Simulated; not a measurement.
# Li3SbO2: from a guess to a relaxed structure, part 2 of 3

Aim: relax a trial structure of Li3SbO2 and see where it ends.

DFT PBE, scalar-relativistic, plane waves, PAW.

### Step 3. Rough relaxation on the coarse mesh

input.yaml reads:

```yaml
crystal:
  lattice:
    - [2.72822573, 0.0, 0.0]
    - [-1.36411286, 2.36271279, 0.0]
    - [0.0, 0.0, 7.80764637]
  atoms:
    - { symbol: Li, position: [0.66666667, 0.33333333, 0.26057106] }
    - { symbol: Li, position: [0.33333333, 0.66666667, 0.5] }
    - { symbol: Li, position: [0.66666667, 0.33333333, 0.73942894] }
    - { symbol: Sb, position: [0.0, 0.0, 0.0] }
    - { symbol: O, position: [0.0, 0.0, 0.38028553] }
    - { symbol: O, position: [0.0, 0.0, 0.61971447] }
basis:
  ecutwfc: 420
kpoints:
  mp_grid: { grid: [9, 9, 2] }
hamiltonian:
  xc: pbe
scf:
  occupations: { method: gaussian, width: 0.1 }
  lower_state_search: "off"
output:
  forces: true
  stress: true
  eigenvalues: true
relax:
  adjacent_minimum: "off"
  f_tol: 0.04
  max_steps: 70
  cell: { stress_tol: 0.4 }
```

Command:

```bash
$ dft run input.yaml --threads 1 --pin off --max-ram 2048MiB --backend cpu --events-out ev --progress --plain --runs-dir out
```

What it wrote:

```text
Warning: RAYON_NUM_THREADS=1 ignored (pool sized by the plan → 1); use --threads N
Engine: dft, x86_64-unknown-linux-gnu
Pseudopotentials: kind: paw
Pseudopotential: Li, paw, valence charge 3, recommended cutoff 420 eV (normal), Li.paw
Pseudopotential: Sb, paw, valence charge 15, recommended cutoff 420 eV (normal), Sb.paw
Pseudopotential: O, paw, valence charge 6, recommended cutoff 420 eV (normal), O.paw
Functional definition: PBE
  parameter kappa = 0.804
  parameter beta = 0.06672455060314922
  exchange = pbe_x(kappa = kappa, mu = beta*pi^2/3)
  correlation = pbe_c(beta = beta)
Crystal: 6 atoms, lattice volume = 50.328 Å³
Basis set: ecut = 420 eV, 993 PW (Γ), exchange–correlation on 40×40×108 points (8 copies of the dense FFT grid, shifted against one another)
Bands: 24, of which v1, the nominal top of the filled ones, is band 18 counted from 1 (17 counted from 0)
Symmetry: 12 space group operations
Space group: P-6m2 (ITA 187), of the structure as read, at distance tolerance 3.7e-5 Å
k-points: 24 of 162 (time reversal used)
Non-local potential: Li, projectors of the file, l = 0: 3, l = 1: 2, l = 2: 1
Non-local potential: Sb, projectors of the file, l = 0: 2, l = 1: 2, l = 2: 2, l = 3: 2
Non-local potential: O, projectors of the file, l = 0: 2, l = 1: 2, l = 2: 1
PAW form: soft (Blöchl's): semilocal exchange-correlation on the pseudo side does not see the compensation charge
PAW one-centre angular grid: Li, 110 points (default); XC on 64 Gauss nodes
PAW one-centre angular grid: Sb, 590 points (default); XC on 64 Gauss nodes
PAW one-centre angular grid: O, 110 points (default); XC on 64 Gauss nodes
Initial density: superposition of atomic densities (neutral atoms: chi_scale 0, normalization atom), corrected by the library's trained network
Initial wavefunctions: pseudopotential atomic-orbital guess
Functional: x = pbe(κ = 0.804, μ = 0.2195149727645171), c = pbe(β = 0.06672455060314922)
SCF iter   1: F=—  HF=-8231.702784 eV  |F-HF|=—  |Δ(HF+E_count)|=         —  Δρ=1.52e-2  dr2=6.13e-1  ethr=1.77e-3  ⟨swp⟩=7.6  Hψ=3190  notcnv=0  defer=3
preconditioner: auto → none  [insulator: Δε(μ)=0.108 eV  Ē_g=13.190 eV  σ=0.100 eV  W_gap=0.55  n_scr=6 (ndim 8)  ℏωp=23.4 eV  f_vac=0.000  D(μ)=1.44/eV (n_scr^D=4)  ε∞_Penn≈4.1]
SCF iter   2: F=—  HF=-8231.648895 eV  |F-HF|=—  |Δ(HF+E_count)|=   5.39e-2  Δρ=5.51e-3  dr2=2.89e-2  ethr=1.70e-3  ⟨swp⟩=1.8  Hψ=795  notcnv=0  defer=21
SCF iter   3: F=—  HF=-8231.645944 eV  |F-HF|=—  |Δ(HF+E_count)|=   2.95e-3  Δρ=1.42e-3  dr2=8.45e-4  ethr=8.04e-5  ⟨swp⟩=1.1  Hψ=542  notcnv=0  defer=31
SCF iter   4: F=—  HF=-8231.645963 eV  |F-HF|=—  |Δ(HF+E_count)|=   1.84e-5  Δρ=7.02e-4  dr2=7.11e-5  ethr=2.35e-6  ⟨swp⟩=2.2  Hψ=663  notcnv=0  defer=31
SCF iter   5: F=—  HF=-8231.645911 eV  |F-HF|=—  |Δ(HF+E_count)|=   5.19e-5  Δρ=1.67e-4  dr2=1.42e-5  ethr=1.97e-7  ⟨swp⟩=2.0  Hψ=780  notcnv=0  defer=31
SCF iter   6: F=—  HF=-8231.645909 eV  |F-HF|=—  |Δ(HF+E_count)|=   1.64e-6  Δρ=2.77e-5  dr2=4.20e-7  ethr=3.95e-8  ⟨swp⟩=2.0  Hψ=704  notcnv=0  defer=31
SCF iter   7: F=—  HF=-8231.645909 eV  |F-HF|=—  |Δ(HF+E_count)|=   8.71e-9  Δρ=1.52e-5  dr2=1.62e-7  ethr=2.78e-10  ⟨swp⟩=10.1  Hψ=2638  notcnv=0
SCF iter   8: F=-8231.645909 eV  HF=-8231.645909 eV  |F-HF|=5.45e-9  |Δ(HF+E_count)|=   1.79e-8  Δρ=2.94e-6  dr2=6.00e-9  ethr=2.78e-10  ⟨swp⟩=3.9  Hψ=1464  notcnv=0
SCF 1 converged in 8 iterations: F = -8231.645909 eV  dr2 = 6.00e-9
relax step   1: F+E_penalty+E_count = -8231.64590904 eV  Δ(F+E_penalty+E_count) = +0.000e0 eV  max|allowed force component| = 2.014e0 eV/Å  Δτ_max = 0.0000 Å  P = +53.627 GPa  Ω = 50.328 Å³  (8 SCF iters, dr2 threshold 1.00e-7 eV, accepted)
Crystal: 6 atoms, lattice volume = 56.030 Å³
Basis set: ecut = 420 eV, 1107 PW (Γ), exchange–correlation on 40×40×108 points (8 copies of the dense FFT grid, shifted against one another)
Initial density: handed on by an earlier stage of this run
Initial wavefunctions: those handed on with the density
SCF iter   1: F=—  HF=-8233.762831 eV  |F-HF|=—  |Δ(HF+E_count)|=         —  Δρ=3.71e-2  dr2=2.19e0  ethr=3.10e-3  ⟨swp⟩=6.5  Hψ=2650  notcnv=0  defer=2
preconditioner: auto → Kerker (q_TF=auto, 2.534 Å⁻¹)  [metal: Δε(μ)=0.028 eV  Ē_g=13.170 eV  σ=0.100 eV  W_gap=0.16  n_scr=12 (ndim 8)  ℏωp=22.2 eV  f_vac=0.000  D(μ)=2.87/eV (n_scr^D=36)]
SCF iter   2: F=—  HF=-8233.668658 eV  |F-HF|=—  |Δ(HF+E_count)|=   9.42e-2  Δρ=1.39e-2  dr2=6.67e-1  ethr=3.10e-3  ⟨swp⟩=1.0  Hψ=768  notcnv=0  defer=3
SCF iter   3: F=—  HF=-8233.625559 eV  |F-HF|=—  |Δ(HF+E_count)|=   4.31e-2  Δρ=5.65e-3  dr2=7.04e-2  ethr=1.85e-3  ⟨swp⟩=1.1  Hψ=541  notcnv=0  defer=7
SCF iter   4: F=—  HF=-8233.614827 eV  |F-HF|=—  |Δ(HF+E_count)|=   1.07e-2  Δρ=1.32e-3  dr2=3.30e-3  ethr=1.96e-4  ⟨swp⟩=1.2  Hψ=753  notcnv=0  defer=31
SCF iter   5: F=—  HF=-8233.614298 eV  |F-HF|=—  |Δ(HF+E_count)|=   5.29e-4  Δρ=6.50e-4  dr2=4.94e-4  ethr=9.15e-6  ⟨swp⟩=2.2  Hψ=751  notcnv=0  defer=32
SCF iter   6: F=—  HF=-8233.614191 eV  |F-HF|=—  |Δ(HF+E_count)|=   1.07e-4  Δρ=2.13e-4  dr2=3.93e-5  ethr=1.37e-6  ⟨swp⟩=2.1  Hψ=971  notcnv=0  defer=32
SCF iter   7: F=—  HF=-8233.614189 eV  |F-HF|=—  |Δ(HF+E_count)|=   1.63e-6  Δρ=5.84e-5  dr2=3.61e-6  ethr=1.09e-7  ⟨swp⟩=2.8  Hψ=931  notcnv=0  defer=32
SCF iter   8: F=-8233.614189 eV  HF=-8233.614189 eV  |F-HF|=6.74e-8  |Δ(HF+E_count)|=   4.58e-7  Δρ=1.59e-5  dr2=2.35e-7  ethr=1.67e-9  ⟨swp⟩=10.1  Hψ=2890  notcnv=0
SCF 2 converged in 8 iterations: F = -8233.614189 eV  dr2 = 2.35e-7
relax step   2: F+E_penalty+E_count = -8233.61418877 eV  Δ(F+E_penalty+E_count) = -1.968e0 eV  max|allowed force component| = 1.158e0 eV/Å  Δτ_max = 0.0930 Å  P = +29.150 GPa  Ω = 56.030 Å³  energy of the carried Pulay correction = -1.771e-2 eV  (8 SCF iters, dr2 threshold 6.00e-7 eV, accepted)
Crystal: 6 atoms, lattice volume = 62.469 Å³
Basis set: ecut = 420 eV, 1191 PW (Γ), exchange–correlation on 40×40×108 points (8 copies of the dense FFT grid, shifted against one another)
SCF iter   1: F=—  HF=-8234.866249 eV  |F-HF|=—  |Δ(HF+E_count)|=         —  Δρ=4.54e-2  dr2=3.68e0  ethr=3.10e-3  ⟨swp⟩=7.1  Hψ=2787  notcnv=0  defer=2
preconditioner: auto → Kerker (q_TF=auto, 2.489 Å⁻¹)  [metal: Δε(μ)=0.059 eV  Ē_g=12.608 eV  σ=0.100 eV  W_gap=0.32  n_scr=12 (ndim 8)  ℏωp=21.0 eV  f_vac=0.000  D(μ)=3.04/eV (n_scr^D=36)]
SCF iter   2: F=—  HF=-8234.685812 eV  |F-HF|=—  |Δ(HF+E_count)|=   1.80e-1  Δρ=1.08e-2  dr2=5.46e-1  ethr=3.10e-3  ⟨swp⟩=1.2  Hψ=772  notcnv=0  defer=6
SCF iter   3: F=—  HF=-8234.659576 eV  |F-HF|=—  |Δ(HF+E_count)|=   2.62e-2  Δρ=6.48e-3  dr2=6.14e-2  ethr=1.52e-3  ⟨swp⟩=1.0  Hψ=540  notcnv=0  defer=10
SCF iter   4: F=—  HF=-8234.647850 eV  |F-HF|=—  |Δ(HF+E_count)|=   1.17e-2  Δρ=2.25e-3  dr2=1.58e-2  ethr=1.71e-4  ⟨swp⟩=1.3  Hψ=744  notcnv=0  defer=31
SCF iter   5: F=—  HF=-8234.646266 eV  |F-HF|=—  |Δ(HF+E_count)|=   1.58e-3  Δρ=9.87e-4  dr2=1.95e-3  ethr=4.39e-5  ⟨swp⟩=1.0  Hψ=579  notcnv=0  defer=31
SCF iter   6: F=—  HF=-8234.646092 eV  |F-HF|=—  |Δ(HF+E_count)|=   1.74e-4  Δρ=2.53e-4  dr2=8.66e-5  ethr=5.43e-6  ⟨swp⟩=1.3  Hψ=655  notcnv=0  defer=33
SCF iter   7: F=—  HF=-8234.645912 eV  |F-HF|=—  |Δ(HF+E_count)|=   1.80e-4  Δρ=5.56e-5  dr2=2.41e-6  ethr=2.41e-7  ⟨swp⟩=2.2  Hψ=935  notcnv=0  defer=34
SCF iter   8: F=-8234.645912 eV  HF=-8234.645912 eV  |F-HF|=2.88e-7  |Δ(HF+E_count)|=   3.66e-7  Δρ=1.67e-5  dr2=4.99e-7  ethr=1.67e-9  ⟨swp⟩=10.0  Hψ=2901  notcnv=0
SCF 3 converged in 8 iterations: F = -8234.645912 eV  dr2 = 4.99e-7
relax step   3: F+E_penalty+E_count = -8234.64591194 eV  Δ(F+E_penalty+E_count) = -1.032e0 eV  max|allowed force component| = 8.460e-1 eV/Å  Δτ_max = 0.0894 Å  P = +11.559 GPa  Ω = 62.469 Å³  energy of the carried Pulay correction = -3.557e-2 eV  (8 SCF iters, dr2 threshold 6.00e-7 eV, accepted)
[... from here on, the SCF cycles and remarks between the steps are left out ...]
relax step   4: F+E_penalty+E_count = -8234.95080562 eV  Δ(F+E_penalty+E_count) = -3.049e-1 eV  max|allowed force component| = 6.631e-1 eV/Å  Δτ_max = 0.0661 Å  P = +0.769 GPa  Ω = 67.965 Å³  energy of the carried Pulay correction = -4.930e-2 eV  (8 SCF iters, dr2 threshold 6.00e-7 eV, accepted)
relax step   5: F+E_penalty+E_count = -8235.00307926 eV  Δ(F+E_penalty+E_count) = -5.227e-2 eV  max|allowed force component| = 7.824e-1 eV/Å  Δτ_max = 0.0277 Å  P = +0.375 GPa  Ω = 68.036 Å³  energy of the carried Pulay correction = -4.947e-2 eV  (8 SCF iters, dr2 threshold 6.00e-7 eV, accepted)
relax step   6: F+E_penalty+E_count = -8235.07039928 eV  Δ(F+E_penalty+E_count) = -6.732e-2 eV  max|allowed force component| = 9.421e-1 eV/Å  Δτ_max = 0.0385 Å  P = -1.703 GPa  Ω = 69.101 Å³  energy of the carried Pulay correction = -5.199e-2 eV  (9 SCF iters, dr2 threshold 6.00e-7 eV, accepted)
relax step   7: F+E_penalty+E_count = -8235.16552982 eV  Δ(F+E_penalty+E_count) = -9.513e-2 eV  max|allowed force component| = 9.205e-1 eV/Å  Δτ_max = 0.0514 Å  P = -2.527 GPa  Ω = 68.934 Å³  energy of the carried Pulay correction = -5.159e-2 eV  (8 SCF iters, dr2 threshold 6.00e-7 eV, accepted)
relax step   8: F+E_penalty+E_count = -8235.71599505 eV  Δ(F+E_penalty+E_count) = -5.505e-1 eV  max|allowed force component| = 1.427e0 eV/Å  Δτ_max = 0.1949 Å  P = -1.526 GPa  Ω = 67.054 Å³  energy of the carried Pulay correction = -4.711e-2 eV  (9 SCF iters, dr2 threshold 6.00e-7 eV, accepted)
relax step   9: F+E_penalty+E_count = -8236.05987033 eV  Δ(F+E_penalty+E_count) = -3.439e-1 eV  max|allowed force component| = 1.819e-1 eV/Å  Δτ_max = 0.1948 Å  P = +1.727 GPa  Ω = 65.434 Å³  energy of the carried Pulay correction = -4.314e-2 eV  (6 SCF iters, dr2 threshold 6.00e-7 eV, accepted)
relax step  10: F+E_penalty+E_count = -8236.06900064 eV  Δ(F+E_penalty+E_count) = -9.130e-3 eV  max|allowed force component| = 5.513e-2 eV/Å  Δτ_max = 0.0307 Å  P = +0.688 GPa  Ω = 66.193 Å³  energy of the carried Pulay correction = -4.501e-2 eV  (6 SCF iters, dr2 threshold 6.00e-7 eV, accepted)
relax step  11: F+E_penalty+E_count = -8236.06581195 eV  Δ(F+E_penalty+E_count) = +3.189e-3 eV  max|allowed force component| = 8.716e-2 eV/Å  Δτ_max = 0.0137 Å  P = -1.223 GPa  Ω = 66.980 Å³  energy of the carried Pulay correction = -4.694e-2 eV  (6 SCF iters, dr2 threshold 6.00e-7 eV, rejected (line search))
relax step  12: F+E_penalty+E_count = -8236.07138386 eV  Δ(F+E_penalty+E_count) = -2.383e-3 eV  max|allowed force component| = 1.612e-2 eV/Å  Δτ_max = 0.0171 Å  P = +0.091 GPa  Ω = 66.513 Å³  energy of the carried Pulay correction = -4.580e-2 eV  (9 SCF iters, accepted)
relax step  13: F+E_penalty+E_count = -8236.42004632 eV  Δ(F+E_penalty+E_count) = -3.487e-1 eV  max|allowed force component| = 2.291e-2 eV/Å  Δτ_max = 0.0000 Å  P = +5.869 GPa  Ω = 66.513 Å³  stress off target by 7.87e0 GPa  SCF on the basis re-selected at this cell (its energy is not comparable with the rows above)  (8 SCF iters)
relax step  14: F+E_penalty+E_count = -8236.50143411 eV  Δ(F+E_penalty+E_count) = -8.139e-2 eV  max|allowed force component| = 8.031e-2 eV/Å  Δτ_max = 0.0103 Å  P = +1.602 GPa  Ω = 69.776 Å³  energy of the carried Pulay correction = -9.603e-3 eV  (6 SCF iters, dr2 threshold 6.00e-7 eV, accepted)
relax step  15: F+E_penalty+E_count = -8236.50382103 eV  Δ(F+E_penalty+E_count) = -2.387e-3 eV  max|allowed force component| = 5.201e-2 eV/Å  Δτ_max = 0.0200 Å  P = -0.549 GPa  Ω = 71.741 Å³  energy of the carried Pulay correction = -1.735e-2 eV  (6 SCF iters, dr2 threshold 6.00e-7 eV, accepted)
relax step  16: F+E_penalty+E_count = -8236.50803465 eV  Δ(F+E_penalty+E_count) = -4.214e-3 eV  max|allowed force component| = 2.493e-3 eV/Å  Δτ_max = 0.0069 Å  P = -0.005 GPa  Ω = 71.333 Å³  energy of the carried Pulay correction = -1.557e-2 eV  (6 SCF iters, dr2 threshold 6.00e-7 eV, accepted)
iter 1 solved again at ethr=3.37e-7 eV; its pass at ethr=3.10e-3 eV (dr2=1.21e-4 eV) is discarded
SCF iter   1: F=—  HF=-8236.524927 eV  |F-HF|=—  |Δ(HF+E_count)|=         —  Δρ=6.51e-4  dr2=4.66e-5  ethr=3.37e-7  ⟨swp⟩=2.6  Hψ=4164  notcnv=0
preconditioner: auto → Resta (q_TF=auto, 2.434 Å⁻¹)  ε∞=3.8  [insulator: Δε(μ)=0.268 eV  Ē_g=11.773 eV  σ=0.100 eV  W_gap=0.77  n_scr=22 (ndim 8)  ℏωp=19.7 eV  f_vac=0.000  D(μ)=0.55/eV (n_scr^D=2)  ε∞_Penn≈3.8]
SCF iter   2: F=—  HF=-8236.525358 eV  |F-HF|=—  |Δ(HF+E_count)|=   4.32e-4  Δρ=3.06e-4  dr2=7.50e-6  ethr=1.29e-7  ⟨swp⟩=2.0  Hψ=804  notcnv=0
SCF iter   3: F=—  HF=-8236.525480 eV  |F-HF|=—  |Δ(HF+E_count)|=   1.22e-4  Δρ=5.81e-5  dr2=4.17e-7  ethr=2.08e-8  ⟨swp⟩=2.0  Hψ=810  notcnv=0
SCF iter   4: F=—  HF=-8236.525483 eV  |F-HF|=—  |Δ(HF+E_count)|=   2.85e-6  Δρ=1.62e-6  dr2=5.79e-10  ethr=1.16e-9  ⟨swp⟩=2.0  Hψ=806  notcnv=0
iter 5 did not close the SCF: its close was put off for the readings that it lacked (scf_convergence_deferred on its scf_iter line)
SCF iter   5: F=-8236.525483 eV  HF=-8236.525483 eV  |F-HF|=1.76e-10  |Δ(HF+E_count)|=   4.46e-9  Δρ=4.61e-7  dr2=1.05e-10  ethr=1.61e-12  ⟨swp⟩=2.1  Hψ=939  notcnv=0
SCF iter   6: F=-8236.525483 eV  HF=-8236.525483 eV  |F-HF|=5.46e-12  |Δ(HF+E_count)|=  2.00e-10  Δρ=8.84e-8  dr2=7.56e-12  ethr=1.00e-12  ⟨swp⟩=1.7  Hψ=1741  notcnv=0
SCF 17 converged in 6 iterations: F = -8236.525483 eV  dr2 = 7.56e-12
relax step  17: F+E_penalty+E_count = -8236.52548288 eV  Δ(F+E_penalty+E_count) = -1.745e-2 eV  max|allowed force component| = 2.646e-3 eV/Å  Δτ_max = 0.0000 Å  P = +0.075 GPa  Ω = 71.333 Å³  stress off target by 1.03e-1 GPa  SCF on the basis re-selected at this cell (its energy is not comparable with the rows above)  (6 SCF iters)
basis re-selected at this cell: Δ(F+E_penalty+E_count) = -1.745e-2 eV, ΔP = +0.080 GPa vs the last step (what re-selecting the basis moved, of the pressure what is left beyond the Pulay correction that the steps carried, after the strain that the cell walked since its last selection, with what the two solves' SCF thresholds leave and, on support functions, any second-order correction that the steps lacked; it is no measure of the basis error at this ecutwfc). This SCF's stress stands 1.03e-1 GPa from its target on what of the cell is left free (relax.cell.stress_tol is 4.00e-1 GPa) and its largest allowed force component is 2.65e-3 eV/Å (relax.f_tol is 4.00e-2 eV/Å): within both
SCF converged after 6 iterations
Free energy (F): -8236.525483 eV
Harris-Foulkes:  -8236.525483 eV  (|F-HF|=5.46e-12)
Internal energy: -8236.522707 eV  (E = F + TS)
E sigma→0 (E₀):  -8236.524095 eV
Entropy (-TS):   -0.002776 eV (-0.463 meV/atom)
Fermi energy:    7.163024 eV
--- Per-component energies (eV) ---
  E_band       = -434.374460
  E_kinetic    = 624.612866
  E_local      = -2694.373862  (includes V_loc(G=0)·N_el)
  E_nonlocal   = 358.568248
  E_hartree    = 1103.883808
  E_xc         = -320.981462
  E_vxc        = -329.590987  (∫ρ·V_xc dr)
  E_paw        = -4953.024033  (= ΣΔE_a)
  E_vpaw       = -601.363212  (= ΣTr[D̂ρ^β])
  E_aug_tail   = 0.004817  (compensation charges beyond the density's cutoff)
  E_ewald      = -2355.213089
  E_smearing   = -0.002776  (= −TS)
  E_closure    = 0.000000  (closes the sum)
  Σ components = -8236.525483   (vs F -8236.525483, Δ=0.00e0)
--- Forces (eV/Å), atoms counted from 1 ---
  atom   1  Li     0.00000000    -0.00000000    -0.00219532
  atom   2  Li    -0.00000000     0.00000000    -0.00000000
  atom   3  Li     0.00000000    -0.00000000     0.00219532
  atom   4  Sb    -0.00000000     0.00000000    -0.00000000
  atom   5  O      0.00000000    -0.00000000     0.00264604
  atom   6  O      0.00000000    -0.00000000    -0.00264604
  max |Σ_I F_I| component: 3.10e-16 eV/Å
--- Stress (GPa, compression-positive) ---
        0.103062       0.000000       0.000000
        0.000000       0.103062      -0.000000
        0.000000      -0.000000       0.017549
  P = ⅓ Tr σ = 0.0746 GPa (0.746 kbar)
--- Band table (eV; the first three rows and the last of 24) ---
  k-point 0: bands = ["-38.8865", "-37.4081", "-37.4079", "-22.1300", "-22.0764", "-22.0764", "-22.0666", "-22.0666", "-10.3167", "-10.0661", "-4.3110", "2.4043", "3.7642", "4.9480", "4.9480", "5.1935", "5.1935", "8.5603", "11.0984", "12.4405", "12.4405", "14.2077", "15.5507", "16.5795"]
  k-point 1: bands = ["-38.8865", "-37.4083", "-37.4077", "-22.1300", "-22.0764", "-22.0764", "-22.0666", "-22.0666", "-10.2485", "-10.1446", "-4.2348", "1.5907", "5.0188", "5.0188", "5.1175", "5.1175", "5.2976", "7.3798", "11.8595", "12.4658", "12.4658", "13.2553", "16.9596", "17.1298"]
  k-point 2: bands = ["-38.8857", "-37.4069", "-37.4068", "-22.1244", "-22.0810", "-22.0775", "-22.0672", "-22.0562", "-10.2940", "-10.0500", "-4.1057", "2.5256", "3.7496", "4.7802", "4.8560", "4.9594", "5.1213", "8.7412", "10.5552", "11.4313", "11.8583", "14.2570", "15.1377", "16.1645"]
  k-point 23: bands = ["-38.8788", "-37.3973", "-37.3960", "-22.1040", "-22.1038", "-22.0739", "-22.0214", "-22.0200", "-10.0840", "-9.9108", "-0.4857", "2.5441", "2.8699", "3.1473", "3.1649", "3.9330", "5.0729", "5.2469", "6.2567", "10.9931", "11.1235", "13.3934", "13.9202", "16.1046"]
--- Relaxed structure (15 steps of the walk, 14 accepted, 2 SCFs on fresh bases) ---
  F+E_penalty+E_count = -8236.52548288 eV   max|allowed force component| = 2.646e-3 eV/Å   (the final SCF, on the basis selected at the relaxed cell)
  cell:  # Å, volume = 71.3334 Å³
    - [3.289729902961998, -3.48088215111297e-9, 0.0]
    - [-1.6448649484664666, 2.848989669294847, 0.0]
    - [0.0, 0.0, 7.610997836262049]
  atoms:
    - { symbol: Li, position: [0.6666666666666667, 0.3333333333333335, 0.28146704706250586] }
    - { symbol: Li, position: [0.33333333333333337, 0.6666666666666667, 0.5] }
    - { symbol: Li, position: [0.6666666666666667, 0.3333333333333335, 0.7185329529374943] }
    - { symbol: Sb, position: [-4.625929272718073e-17, 3.083952848478715e-17, 1.184974075425879e-18] }
    - { symbol: O, position: [-4.625929272718073e-17, 3.083952848478715e-17, 0.3089095605698002] }
    - { symbol: O, position: [-4.625929272718073e-17, 3.083952848478715e-17, 0.6910904394302001] }
```

Wall time 58 s (1 thread of Intel Xeon Platinum 8375C at 2.90GHz (Ice Lake), shared host); peak memory 0.45 GiB.

Relaxation path:

| step | E - E(step 1) (eV/cell) | largest force component (eV/Å) | pressure (GPa) | volume (Å³) |
| --- | --- | --- | --- | --- |
| 1 | 0.0000 | 2.0141 | 53.63 | 50.33 |
| 2 | -1.9683 | 1.1585 | 29.15 | 56.03 |
| 3 | -3.0000 | 0.8460 | 11.56 | 62.47 |
| 4 | -3.3049 | 0.6631 | 0.77 | 67.96 |
| 5 | -3.3572 | 0.7824 | 0.38 | 68.04 |
| 6 | -3.4245 | 0.9421 | -1.70 | 69.10 |
| 7 | -3.5196 | 0.9205 | -2.53 | 68.93 |
| 8 | -4.0701 | 1.4269 | -1.53 | 67.05 |
| 9 | -4.4140 | 0.1819 | 1.73 | 65.43 |
| 10 | -4.4231 | 0.0551 | 0.69 | 66.19 |
| 11 | -4.4199 | 0.0872 | -1.22 | 66.98 |
| 12 | -4.4255 | 0.0161 | 0.09 | 66.51 |
| 13 | -4.7741 | 0.0229 | 5.87 | 66.51 |
| 14 | -4.8555 | 0.0803 | 1.60 | 69.78 |
| 15 | -4.8579 | 0.0520 | -0.55 | 71.74 |
| 16 | -4.8621 | 0.0025 | -0.01 | 71.33 |
| 17 | -4.8796 | 0.0026 | 0.07 | 71.33 |

Step 1 is the start. Steps 13, 17 each repeat the geometry before them on a plane-wave basis chosen anew, so the energy can jump there without any move. Step 11 was tried and not accepted.

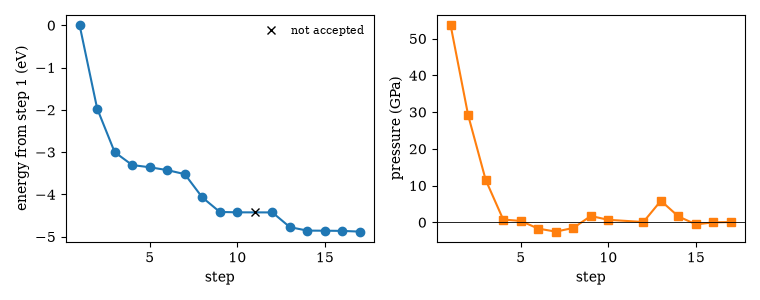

Energy and pressure along the relaxation.

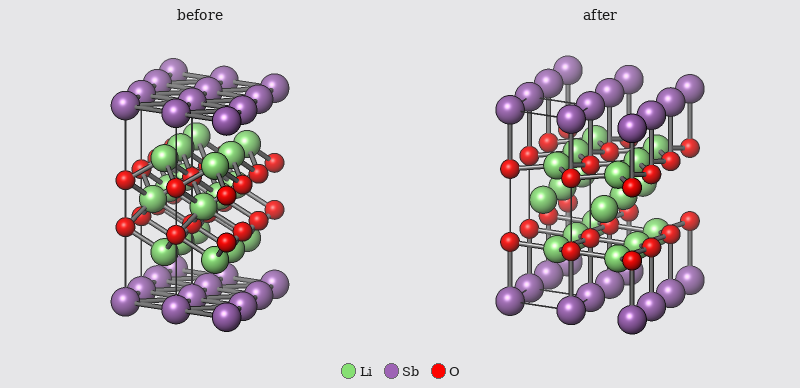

Before and after, at one scale.

|  | before | after | change |
| --- | --- | --- | --- |
| a (Å) | 2.728 | 3.290 | +20.6 % |
| b (Å) | 2.728 | 3.290 | +20.6 % |
| c (Å) | 7.808 | 7.611 | -2.5 % |
| volume (Å³/atom) | 8.39 | 11.89 | +41.7 % |
| shortest distance (Å) | 1.832 | 1.911 | +4.3 % |
| space group (0.01 Å) | P-6m2 | P-6m2 | same |

Forces and stress were held to the start's 12 operations: a distortion of lower symmetry was not tested.

(Part 2 of 3 ends here.)
